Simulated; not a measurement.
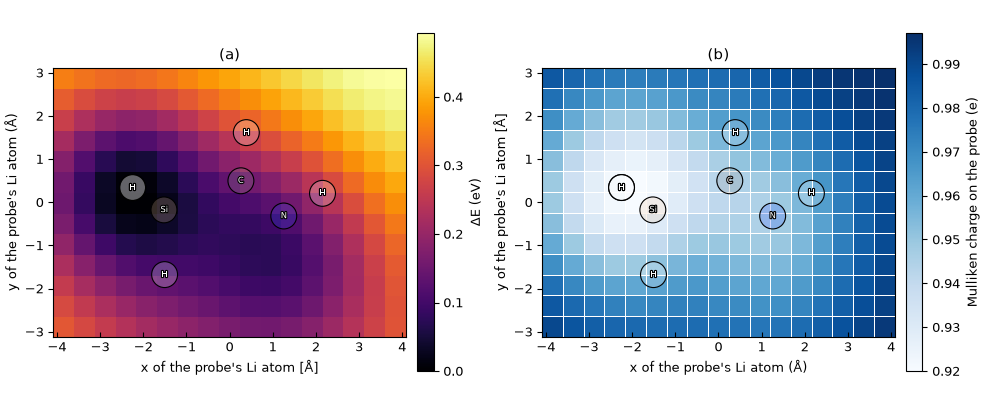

CH₅NSi (SMILES N=C[SiH3]) with the probe Li+. The probe is moved over a plane parallel to the molecule's main plane, 3.72 Å above it. Coordinates scanned: (1) x of the probe's Li atom; (2) y of the probe's Li atom. Nothing is relaxed (molecule and probe rigid). The grid has 17 × 13 points. Points are written as (first, second). Energies are in eV, from the lowest grid point. The calculation used RKS PBE-D4/def2-SVP.

Panel (a) is the energy; panel (b) is the computed Mulliken charge on the probe, in e.

In the figure: one coloured cell a grid point, labelled circles for the molecule's atoms, projected on the plane.

How does the Mulliken charge on the probe vary over the map, and what is it at the lowest grid point?

Leaving out the highest fifth of the energies, it runs from 0.92 e at (−1.92 Å, 0.00 Å) [nearest 1 H at 2.55 Å] to 0.99 e at (3.84 Å, −2.88 Å). At the lowest grid point, (−1.92 Å, 0.00 Å) [nearest 1 H at 2.55 Å], it is 0.92 e.

The run behind this (9 atoms in its input) took 9.4 min of wall time on one thread of Arm Neoverse V2. Command: `dft run input.yaml --threads 1 --pin off --max-ram 2560MiB --backend cpu --events-out ev --progress --plain --runs-dir out`. The host was shared with other jobs. The program was a development build.
